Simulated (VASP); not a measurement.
**Two runs on CF₄**

System: CF₄ (5 atoms in the cell).
Method of the first run: Kohn-Sham DFT of a periodic cell, PBE, VASP PAW PBE potentials, recommended, no spin polarisation (VASP 6.6.1).

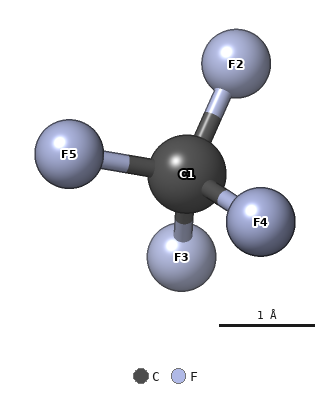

The input geometry (ball-and-stick view of the molecule without its box, seen at a tilt; atoms are numbered from 1 in the order of the input). Bond lengths as drawn: C–F 1.34 Å.

**INCAR, the first run**
```
SYSTEM = CF4
  PREC = Accurate
  ENCUT = 400
  EDIFF = 1E-6
  ISMEAR = 0
  SIGMA = 0.01
  LREAL = .False.
  LASPH = .True.
  NELM = 100
  ALGO = Fast
  ISIF = 2
  LWAVE = .False.
  LCHARG = .False.
  GGA = PE
  ISYM = 0
```

**KPOINTS, the first run**
```
Automatic mesh
0
Gamma
  1 1 1
  0 0 0
```

**POSCAR, the first run**
```
CF4                                     
1.0
   12.5430149288      0.0000000000      0.0000000000
    0.0000000000     13.0430149288      0.0000000000
    0.0000000000      0.0000000000     13.5430149288
  C               F             
     1     4
Selective dynamics
Direct
     0.4999999938000030    0.5038334516000020    0.5000000197999981   F   F   F
     0.4108550892852712    0.4697829931282892    0.4556695974732451   T   T   T
     0.4803397291935710    0.5202988281108399    0.5963033369459901   T   T   T
     0.5775192671164548    0.4332963787055970    0.4906425863438669   T   T   T
     0.5312876541221038    0.5919520167732998    0.4573850555596225   T   T   T
```

Command:
```bash
cat potpaw_PBE.64/C/POTCAR potpaw_PBE.64/F/POTCAR > POTCAR
mpirun -np 4 vasp_gam > vasp.out
```

Hardware: 4 threads of Intel Xeon (Granite Rapids), 64 GiB of memory available, shared host.

**OSZICAR and lines of OUTCAR (the first run)**
```
N       E                     dE             d eps       ncg     rms          rms(c)
DAV:   1     0.374331755352E+03    0.37433E+03   -0.84736E+03    56   0.800E+02
DAV:   2     0.132505788143E+03   -0.24183E+03   -0.23937E+03    76   0.181E+02
DAV:   3     0.101996492396E+02   -0.12231E+03   -0.12027E+03    64   0.103E+02
DAV:   4    -0.243369791344E+02   -0.34537E+02   -0.34056E+02    40   0.544E+01
DAV:   5    -0.272784858456E+02   -0.29415E+01   -0.29412E+01    48   0.141E+01    0.947E+00
RMM:   6    -0.255946499117E+02    0.16838E+01   -0.78919E+00    46   0.181E+01    0.418E+00
RMM:   7    -0.256567911044E+02   -0.62141E-01   -0.14541E+00    48   0.764E+00    0.232E+00
RMM:   8    -0.256737695795E+02   -0.16978E-01   -0.13150E-01    48   0.294E+00    0.272E-01
RMM:   9    -0.256783716006E+02   -0.46020E-02   -0.38580E-02    57   0.120E+00    0.162E-01
RMM:  10    -0.256778043859E+02    0.56721E-03   -0.51403E-03    48   0.539E-01    0.589E-02
RMM:  11    -0.256780828976E+02   -0.27851E-03   -0.80739E-04    48   0.230E-01    0.596E-02
RMM:  12    -0.256782611875E+02   -0.17829E-03   -0.21931E-04    48   0.108E-01    0.191E-02
RMM:  13    -0.256783154717E+02   -0.54284E-04   -0.23030E-04    48   0.869E-02    0.809E-03
RMM:  14    -0.256783492616E+02   -0.33790E-04   -0.36511E-05    53   0.393E-02    0.708E-03
RMM:  15    -0.256783740330E+02   -0.24771E-04   -0.29543E-06    34   0.133E-02    0.456E-03
RMM:  16    -0.256784068268E+02   -0.32794E-04   -0.13013E-05    45   0.197E-02    0.255E-03
RMM:  17    -0.256784071105E+02   -0.28373E-06   -0.12158E-06    32   0.816E-03
   1 F= -.25678407E+02 E0= -.25678407E+02  d E =-.278465E-18
[... from OUTCAR:]
  free energy    TOTEN  =       -25.67840711 eV
  energy without entropy =      -25.67840711  energy(sigma->0) =      -25.67840711
 E-fermi : -10.2817     XC(G=0):  -0.5037     alpha+bet : -0.1617
  free  energy   TOTEN  =       -25.6784071105 eV
  energy  without entropy=      -25.6784071105  energy(sigma->0) =      -25.67840711
```

The input of the second run differs as follows (lines with − go, lines with + come):
```diff
-  GGA = PE
+  GGA = PS
```

Predict how the results change.

The total energies belong to different methods, so their difference says nothing on which is more stable or more accurate. The gap on the mesh goes from 9.93 to 9.98 eV. The largest force goes from 0.004 to 0.399 eV/Å. The functional changes from PBE to PBEsol. The SCF takes 22 iterations against 17.

**OSZICAR and lines of OUTCAR (the second run)**
```
N       E                     dE             d eps       ncg     rms          rms(c)
DAV:   1     0.370132267695E+03    0.37013E+03   -0.84658E+03    56   0.800E+02
DAV:   2     0.130423402832E+03   -0.23971E+03   -0.23724E+03    76   0.180E+02
DAV:   3     0.107797965873E+02   -0.11964E+03   -0.11893E+03    64   0.102E+02
DAV:   4    -0.252210335619E+02   -0.36001E+02   -0.34632E+02    64   0.489E+01
DAV:   5    -0.284329618523E+02   -0.32119E+01   -0.32119E+01    40   0.122E+01    0.911E+00
RMM:   6    -0.269033187198E+02    0.15296E+01   -0.67208E+00    47   0.163E+01    0.422E+00
RMM:   7    -0.269334761707E+02   -0.30157E-01   -0.13487E+00    48   0.714E+00    0.223E+00
RMM:   8    -0.269419282202E+02   -0.84520E-02   -0.12715E-01    48   0.300E+00    0.257E-01
RMM:   9    -0.269458803519E+02   -0.39521E-02   -0.32683E-02    56   0.111E+00    0.146E-01
RMM:  10    -0.269455749262E+02    0.30543E-03   -0.81920E-03    48   0.647E-01    0.900E-02
RMM:  11    -0.269456654706E+02   -0.90544E-04   -0.14826E-03    48   0.317E-01    0.462E-02
RMM:  12    -0.269457817020E+02   -0.11623E-03   -0.17135E-04    49   0.974E-02    0.294E-02
RMM:  13    -0.269458521453E+02   -0.70443E-04   -0.12691E-04    48   0.791E-02    0.716E-03
RMM:  14    -0.269458851841E+02   -0.33039E-04   -0.19611E-05    52   0.296E-02    0.360E-03
RMM:  15    -0.269459281248E+02   -0.42941E-04   -0.74008E-06    43   0.137E-02    0.126E-03
RMM:  16    -0.269459358648E+02   -0.77400E-05   -0.98732E-07    32   0.624E-03    0.150E-03
RMM:  17    -0.269459503518E+02   -0.14487E-04   -0.69687E-07    32   0.590E-03    0.134E-03
RMM:  18    -0.269459592035E+02   -0.88517E-05   -0.49205E-07    32   0.428E-03    0.384E-04
RMM:  19    -0.269459624665E+02   -0.32630E-05   -0.12979E-07    28   0.236E-03    0.341E-04
RMM:  20    -0.269459651240E+02   -0.26574E-05   -0.51517E-08    25   0.181E-03    0.149E-04
RMM:  21    -0.269459662874E+02   -0.11634E-05   -0.79585E-08    28   0.203E-03    0.417E-04
RMM:  22    -0.269459664776E+02   -0.19025E-06    0.00000E+00    16   0.124E-03
   1 F= -.26945966E+02 E0= -.26945966E+02  d E =-.142194E-27
[... from OUTCAR:]
  free energy    TOTEN  =       -26.94596648 eV
  energy without entropy =      -26.94596648  energy(sigma->0) =      -26.94596648
 E-fermi : -10.2435     XC(G=0):  -0.4900     alpha+bet : -0.1617
  free  energy   TOTEN  =       -26.9459664776 eV
  energy  without entropy=      -26.9459664776  energy(sigma->0) =      -26.94596648
```

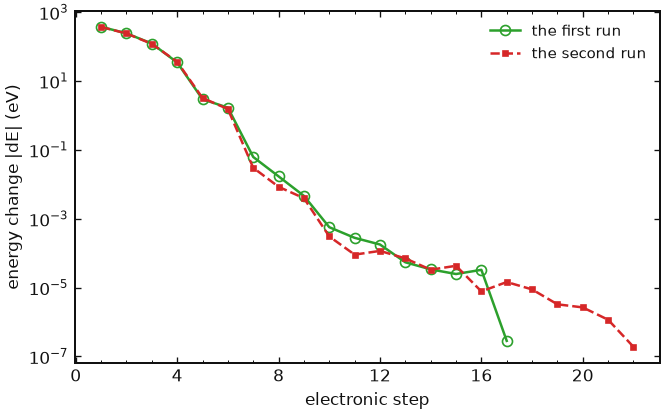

Convergence of the two runs: energy change |dE| against the electronic step. The first run takes 17 steps in all, and the second run takes 22.

**The two runs side by side**

```csv
quantity,the first run,the second run
outcome,converged,converged
free energy per atom (eV),−5.1357,−5.3892
gap on the mesh (eV),9.93,9.98
largest force (eV/Å),0.004,0.399
SCF iterations,17,22
irreducible k-points,1,1
plane waves at Γ,20128,20128
```

Wall times with 5 atoms in the input: PBE single point, 19 s; PBEsol single point, 19 s. They ran on 4 MPI ranks of Intel Xeon 6975P-C (Granite Rapids). The times give a sense of scale, and aren't a controlled comparison. The machines were shared, so the times are rough.
